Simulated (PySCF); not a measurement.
## Spin–spin coupling calculation of C$_{6}$H$_{8}$

C$_{6}$H$_{8}$, SMILES CC#CC1CC1, computed with BP86/STO-3G indirect spin-spin coupling, non-relativistic, gas phase (PySCF 2.14.0).

The geometry comes from this level: GFN2-xTB.

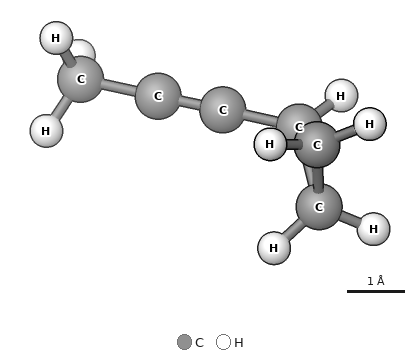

Figure 1. The structure as given in the input (ball-and-stick view, seen at a tilt).

## Input
```
{"job": {"kind": "j", "xc": "BP86", "basis": "STO-3G"}, "charge": 0, "multiplicity": 1}
C      2.951858     0.129519     0.034556
C      1.549591     0.070796     0.387804
C      0.390569     0.021596     0.694232
C     -0.997432    -0.038283     1.033923
C     -1.935069    -0.835755     0.165724
C     -2.001223     0.657642     0.153046
H      3.144157    -0.499701    -0.834739
H      3.237950     1.154767    -0.201730
H      3.561557    -0.223015     0.866636
H     -1.186385    -0.036124     2.101932
H     -2.728260    -1.387572     0.647568
H     -1.517794    -1.331605    -0.697639
H     -1.629133     1.173140    -0.719280
H     -2.841064     1.144122     0.625826
```

The first line tells a small driver script what to run in PySCF; the rest is the geometry in Å.

Run on 1 CPU thread, shared host.

Launched with:
```bash
OMP_NUM_THREADS=1 python <driver script> task.json out
```

## What the program printed
```
coarse grid: 11480 points
cycle   1  E = -230.5290271395  dE =  7.507e-01  |g| = 1.747e-01  |ddm| = 5.011e+00
cycle   2  E = -230.5328231107  dE = -3.796e-03  |g| = 1.552e-01  |ddm| = 5.129e-01
cycle   3  E = -230.5372005673  dE = -4.377e-03  |g| = 1.158e-01  |ddm| = 2.864e-01
cycle   4  E = -230.5408390879  dE = -3.639e-03  |g| = 1.943e-02  |ddm| = 1.320e-01
cycle   5  E = -230.5409381372  dE = -9.905e-05  |g| = 5.450e-03  |ddm| = 2.740e-02
cycle   6  E = -230.5409480884  dE = -9.951e-06  |g| = 8.633e-04  |ddm| = 8.400e-03
final grid: 110224 points
cycle   7  E = -230.5143365172  dE = -8.010e-06  |g| = 2.386e-03  |ddm| = 1.144e-02
cycle   8  E = -230.5143363270  dE =  1.902e-07  |g| = 2.482e-03  |ddm| = 6.657e-03
cycle   9  E = -230.5143382446  dE = -1.918e-06  |g| = 5.988e-04  |ddm| = 3.720e-03
cycle  10  E = -230.5143383286  dE = -8.398e-08  |g| = 2.914e-04  |ddm| = 8.771e-04
cycle  11  E = -230.5143383518  dE = -2.319e-08  |g| = 4.323e-05  |ddm| = 3.367e-04
cycle  12  E = -230.5143383523  dE = -5.406e-10  |g| = 6.988e-06  |ddm| = 5.786e-05
```

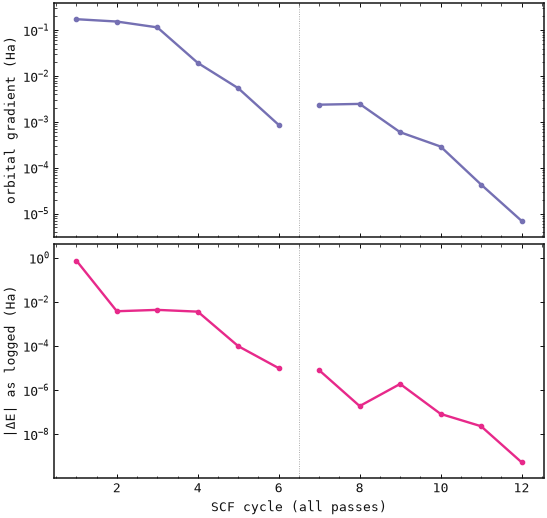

Figure 2. Convergence of the self-consistent field: orbital gradient and size of the energy change against the SCF cycle. The dotted line marks the change from a coarse to the final integration grid. The first 6 cycles use a coarse grid, the final grid takes over at cycle 7, and the field converges after 12 cycles in all.

```
converged SCF energy = -230.5143383523

Indirect spin-spin couplings (Hz)
  i      j    bonds     total        FC       PSO       DSO        SD
  0 C    1 C    1     45.773    46.927    -1.353     0.199         -
  0 C    2 C    2      4.565     4.784    -0.086    -0.133         -
  0 C    3 C    3      0.765     0.838    -0.012    -0.061         -
  0 C    4 C    4     -0.428    -0.386    -0.001    -0.041         -
  0 C    5 C    4     -0.429    -0.387    -0.001    -0.041         -
  0 C    6 H    1    101.347   100.646     0.044     0.658         -
  0 C    7 H    1    101.615   100.916     0.043     0.656         -
  0 C    8 H    1    101.453   100.754     0.043     0.656         -
  0 C    9 H    4     -1.038    -0.795    -0.008    -0.235         -
  0 C   10 H    5     -0.204    -0.007     0.017    -0.214         -
  0 C   13 H    5     -0.204    -0.007     0.017    -0.214         -
  1 C    2 C    1    122.412   116.368     5.827     0.217         -
  1 C    3 C    2      5.325     5.539    -0.106    -0.108         -
  1 C    4 C    3      1.540     1.500     0.099    -0.059         -
  1 C    5 C    3      1.545     1.505     0.099    -0.059         -
  1 C    6 H    2     -8.178    -8.070     0.055    -0.163         -
  1 C    7 H    2     -8.205    -8.092     0.054    -0.167         -
  1 C    8 H    2     -8.289    -8.178     0.054    -0.166         -
  1 C    9 H    3      3.468     3.703     0.159    -0.394         -
  2 C    3 C    1     56.183    57.489    -1.592     0.286         -
  2 C    4 C    2     -2.546    -2.477    -0.072     0.003         -
  2 C    5 C    2     -2.554    -2.485    -0.072     0.003         -
  2 C    6 H    3      3.898     4.138     0.150    -0.390         -
  2 C    7 H    3      3.792     4.034     0.147    -0.389         -
  2 C    8 H    3      3.741     3.981     0.145    -0.385         -
  2 C    9 H    2     -4.615    -4.458    -0.037    -0.120         -
  2 C   10 H    3      2.082     2.328     0.129    -0.375         -
  2 C   11 H    3      3.214     3.011     0.067     0.136         -
  2 C   12 H    3      3.221     3.017     0.067     0.137         -
  2 C   13 H    3      2.084     2.330     0.129    -0.375         -
  3 C    4 C    1     12.383    12.491    -0.328     0.219         -
  3 C    5 C    1     12.363    12.472    -0.328     0.219         -
  3 C    6 H    4     -1.283    -1.070    -0.013    -0.200         -
  3 C    7 H    4     -1.357    -1.150    -0.012    -0.196         -
  3 C    8 H    4     -1.375    -1.172    -0.014    -0.189         -
  3 C    9 H    1    126.357   125.328    -0.108     1.136         -
  3 C   10 H    2     -2.600    -2.435     0.104    -0.269         -
  3 C   11 H    2     -3.008    -2.828     0.076    -0.256         -
  3 C   12 H    2     -2.998    -2.818     0.076    -0.257         -
  3 C   13 H    2     -2.591    -2.425     0.104    -0.269         -
  4 C    5 C    1     13.293    13.604    -0.498     0.187         -
  4 C    6 H    5      1.310     1.393     0.002    -0.085         -
  4 C    7 H    5      0.809     0.961     0.025    -0.177         -
  4 C    9 H    2     -2.807    -2.578     0.073    -0.302         -
  4 C   10 H    1    122.584   121.965    -0.273     0.892         -
  4 C   11 H    1    123.409   122.773    -0.281     0.918         -
  4 C   12 H    2     -3.035    -2.717     0.021    -0.339         -
  4 C   13 H    2     -3.039    -2.702     0.029    -0.366         -
  5 C    7 H    5      1.253     1.350     0.005    -0.101         -
  5 C    8 H    5      0.865     1.035     0.027    -0.198         -
  5 C    9 H    2     -2.827    -2.599     0.072    -0.301         -
  5 C   10 H    2     -3.027    -2.690     0.029    -0.367         -
  5 C   11 H    2     -3.026    -2.707     0.021    -0.339         -
  5 C   12 H    1    123.428   122.790    -0.281     0.918         -
  5 C   13 H    1    122.568   121.948    -0.273     0.893         -
  6 H    7 H    2    -13.499   -11.469     0.736    -2.765         -
  6 H    8 H    2    -13.642   -11.612     0.736    -2.766         -
  6 H    9 H    5      1.140     2.012     0.142    -1.014         -
  6 H   10 H    6     -0.477     0.085     0.090    -0.652         -
  6 H   12 H    6     -0.202    -0.017    -0.022    -0.162         -
  6 H   13 H    6     -0.695    -0.019     0.135    -0.811         -
  7 H    8 H    2    -13.562   -11.533     0.736    -2.766         -
  7 H    9 H    5     -0.279     0.460     0.095    -0.834         -
  7 H   10 H    6     -0.630     0.083     0.152    -0.865         -
  7 H   11 H    6     -0.541    -0.115     0.059    -0.485         -
  7 H   12 H    6     -0.242    -0.197    -0.064     0.020         -
  7 H   13 H    6     -0.384     0.147     0.082    -0.613         -
  8 H    9 H    5      2.372     2.888     0.013    -0.529         -
  8 H   10 H    6     -0.638    -0.037     0.112    -0.714         -
  8 H   11 H    6     -0.491    -0.047     0.067    -0.512         -
  8 H   12 H    6     -0.734    -0.163     0.109    -0.681         -
  8 H   13 H    6     -0.666     0.004     0.139    -0.809         -
  9 H   10 H    3      5.043     5.362    -0.032    -0.286         -
  9 H   11 H    3      2.627     4.791     0.577    -2.740         -
  9 H   12 H    3      2.625     4.788     0.577    -2.740         -
  9 H   13 H    3      5.059     5.375    -0.033    -0.282         -
 10 H   11 H    2     -7.421    -5.152     0.636    -2.905         -
 10 H   12 H    3      2.935     5.226     0.516    -2.807         -
 10 H   13 H    3      5.261     5.789    -0.027    -0.501         -
 11 H   12 H    3      5.664     6.055    -0.076    -0.315         -
 11 H   13 H    3      2.938     5.229     0.516    -2.807         -
 12 H   13 H    2     -7.408    -5.135     0.637    -2.910         -
```

## Results in brief

```json
{"quantity": "outcome", "value": "converged"}
{"quantity": "total energy", "value": "−230.514338 hartree"}
{"quantity": "HOMO", "value": "−3.87 eV"}
{"quantity": "LUMO", "value": "3.58 eV"}
{"quantity": "dipole moment", "value": "0.18 D"}
{"quantity": "wall time", "value": "7 s"}
{"quantity": "peak memory", "value": "0.41 GiB"}
```

## Notes

Settings chosen away from the usual ones: BP86/STO-3G.

Hardware used: one thread of Arm Neoverse N1. The machine was shared with other jobs.
